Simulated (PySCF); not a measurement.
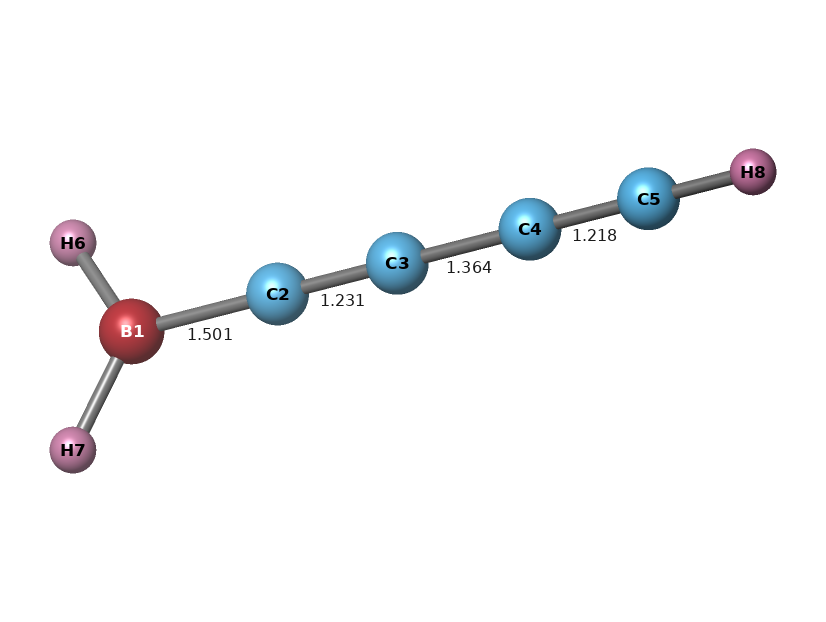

Bond lengths are marked in Å; every bond is drawn as one stick. Computed geometry: PBE0-D3(BJ)/def2-SVP optimisation. No frequency run is at hand to confirm it as a minimum.

### Which of the marked bonds are single, double, triple or aromatic?

B1–C2 single; C2–C3 triple; C3–C4 single; C4–C5 triple.

### Write the SMILES.

BC#CC#C

Run time: the PBE0-D3(BJ)/def2-SVP geometry optimisation behind this (8 atoms in its input) took 8.2 s on one thread (processor not recorded).
